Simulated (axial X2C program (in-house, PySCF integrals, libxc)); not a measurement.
**Relativistic diatomic calculation, with input and output: PdC⁻**

PdC⁻, single determinant with Ω = 1/2. Computed at this level: B3LYP, two-component X2C with atomic mean-field Coulomb and Gaunt terms, Pd dyall-acv3z, C dyall-av3z (cores contracted) (axial X2C program (in-house, PySCF integrals, libxc)).

Input file:
```
{"zs": [46, 6], "q": -1, "bas": ["dyall-acv3z", "dyall-av3z"], "levels": ["PBE0", "HF", "B3LYP"], "cc": true, "r0": 1.84, "thr": -2.0, "nmax": 90, "npts": 10, "nst": 2, "ntry": 6}
```

The line is the task of a batch: nuclear charges, charge, bases, the levels to run, a first guess of the distance and further settings. This report covers B3LYP with spin-orbit coupling. The log is that of the reference distance 1.739 Å.

Hardware: 1 thread of AMD EPYC (Zen 5), 16 GiB of memory available, shared host.

The run was one of a batch that the task file lists, launched with:
```bash
python <driver script> task.json out
```

The program's output:
```
two-component X2C + atomic mean field  B3LYP
basis functions 217  fitting functions 1039  grid points 5075
iter        total energy     max residual
   1      -5081.375026056     6.69e-02
   2      -5081.375557194     1.18e-02
   3      -5081.376248855     1.52e-02
   4      -5081.376303511     3.42e-03
   5      -5081.376461679     6.51e-03
   6      -5081.376524135     2.29e-03
   7      -5081.376543149     6.16e-04
   8      -5081.376544685     3.37e-04
   9      -5081.376545433     1.23e-04
  10      -5081.376545850     6.00e-05
  11      -5081.376545879     1.39e-05
  12      -5081.376545895     1.29e-05
  13      -5081.376545897     5.33e-06
converged
one-electron -7179.02029184  Coulomb 2166.95027357  exact exchange -29.53629223  xc functional -121.13608362  nuclear repulsion 83.98672238  atomic mean-field constant -2.62087416
```

The points of the curve:

```tsv
R (Å)	E (hartree)	dipole (D; origin at the first atom, positive when the second is positive)	highest filled (eV)	lowest empty (eV)
1.635	−5081.369590	−1.90	0.50	1.82
1.687	−5081.374737	−2.23	0.44	1.82
1.739	−5081.376546	−2.54	0.38	1.82
1.800	−5081.375496	−2.89	0.33	1.81
1.861	−5081.372007	−3.20	0.31	1.81
```

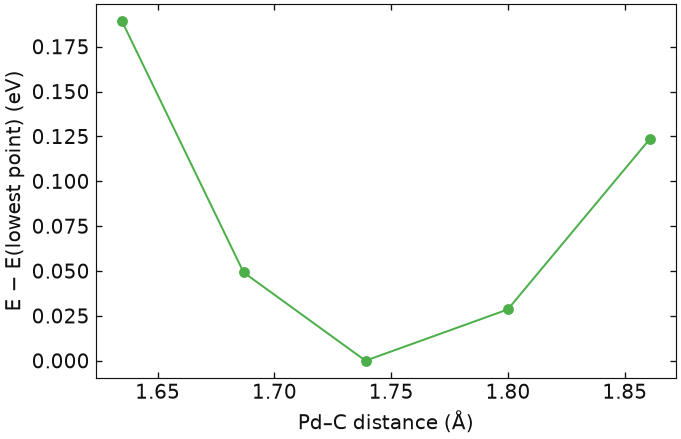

Fig. 1: Energy at 5 bond lengths, for one set of occupations held fixed; the line joins the points. A polynomial of degree 3 through 5 points gives rₑ = 1.748 Å, ωₑ = 777.2 cm⁻¹ and Bₑ = 0.5119 cm⁻¹. The minimum lies 3.32 eV below Pd + C⁻, each computed as one determinant at the same level.

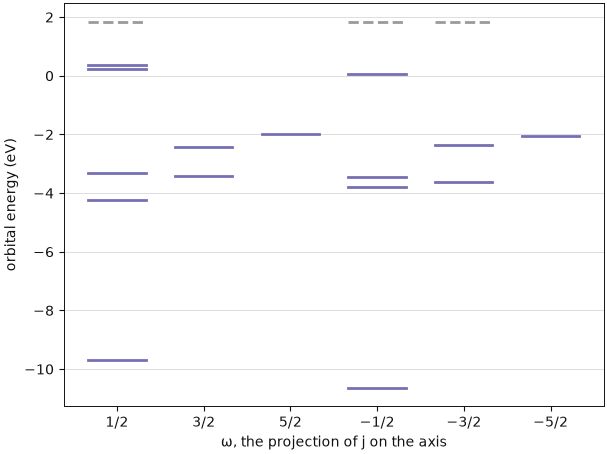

Fig. 2: Orbital energies near the frontier at 1.74 Å, filled (solid) and empty (dashed). The highest filled spinor (1/2; 50 % C p, 20 % Pd d) lies at 0.38 eV, the lowest empty one (−1/2; 96 % Pd p, 3 % Pd s) at 1.82 eV. A filled level above zero is held only by the finite basis .

Results in brief:

- outcome: converged; a filled level lies above zero
- bond length rₑ: 1.748 Å
- ωₑ: 777.2 cm⁻¹
- energy at the minimum: −5081.37658 hartree
- depth below the fragments: 3.32 eV
- wall time: 12 s
- peak memory: 1 GiB

Remarks:

The highest filled level (B3LYP, up to 0.50 eV) lies above zero. That is common for anions, where the functional's self-interaction leaves the outer electrons unbound; only the finite basis holds them, so such levels depend on it. Limits: 5 of the 10 points asked for were kept.
